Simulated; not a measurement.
# Layer-resolved density of states of I/Au(111)

The density of states of I/Au(111), projected onto the atoms of each layer (PBE, 6 × 6 k-points in the plane). Symbols along the top name the layers, the dashed line is the Fermi level. The brightest or darkest 1 % of values share one colour.

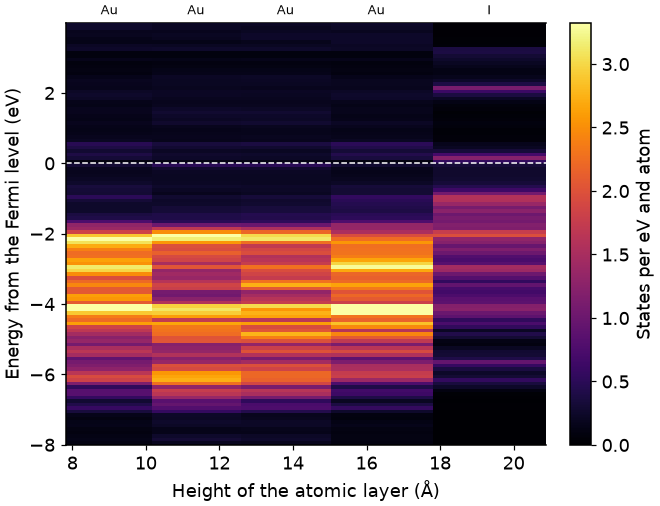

Within 1 eV of the Fermi level the I layer at 19.3 Å has the most states, 0.44 per eV and atom, and the Au layers at 11.4 and 13.8 Å the fewest, 0.23. There is one I atom to 14.4 Å² of surface. I sits on the upper face alone, in fcc hollows; whether it would rather sit elsewhere isn't told here. The lower face is bare. Spin–orbit coupling is left out.

Unless a measurement is named, the values are calculated.

Measured cost: 18 min on 4 threads of Arm Neoverse V1, shared host (relaxation of atoms and DOS, PBE, Au8I, 18 atoms, k-mesh 6×6×1, cutoff 420 eV).
